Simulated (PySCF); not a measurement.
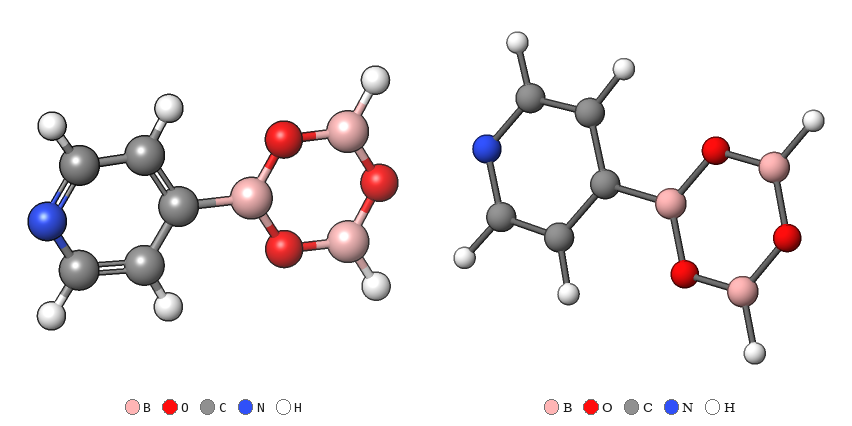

(Drawn from a calculation with PySCF.)

Both panels show the same species.

What is the molecular formula?

Answer. C5H6B3NO3, 18 atoms: 5 carbon, 6 hydrogen, 3 boron, 1 nitrogen and 3 oxygen.

Count the bonded pairs by element.

Answer. 6 B–O, 4 C–C, 4 C–H, 2 C–N, 2 B–H, 1 C–B.

The PBE0-D3(BJ)/def2-SVP geometry optimisation behind this (18 atoms in its input) took 3.5 min on one thread of Arm Neoverse V1, with a peak memory of 1.1 GiB. The host was shared, so the time is rough.
